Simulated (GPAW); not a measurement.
# GaS and TlS side by side

GaS and TlS in single layers of one structure, both from an LDA calculation by GPAW. They differ in one element alone, Ga and Tl, which stand in one column of the periodic table. Each panel has its zero at its own valence-band top.

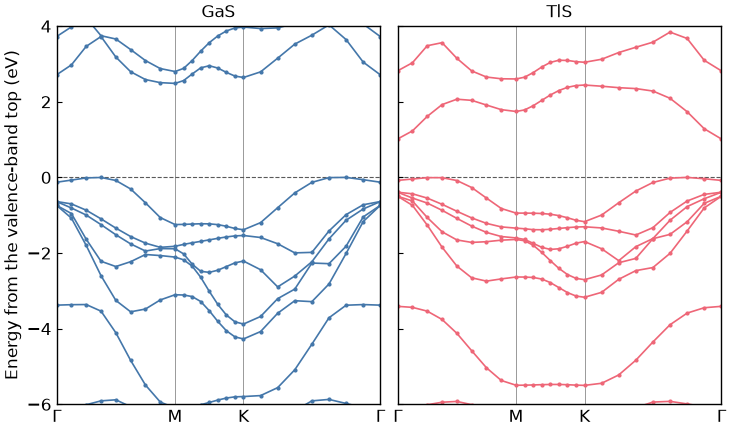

| compound | a (Å) | gap on the path (eV) | kind | valence top | conduction bottom |
| --- | --- | --- | --- | --- | --- |
| GaS | 3.55 | 2.49 | indirect | between Γ and K (about 25 % of the way from Γ) | M |
| TlS | 3.90 | 1.02 | indirect | between Γ and K (about 25 % of the way from Γ) | Γ |

From GaS to TlS the gap falls, from 2.49 to 1.02 eV. Both gaps are indirect on this path. Spin–orbit coupling is left out, which matters most for the heaviest of them.

Wall times in the study that this comes from, which may hold more runs than are used here (GPAW, LDA, 4 atoms, cutoff 450 eV), all on 8 MPI ranks of Arm Neoverse V1, shared host:

| run | formula | k-mesh | wall time |
| --- | --- | --- | --- |
| SCF | GaS | 12×12×1 | 6.5 s |
| bands | GaS | – | 7.4 s |
| SCF | TlS | 9×9×1 | 9.4 s |
| bands | TlS | – | 13 s |

Each time is that of one step. Some steps read the files of earlier runs, which need not all be listed here.
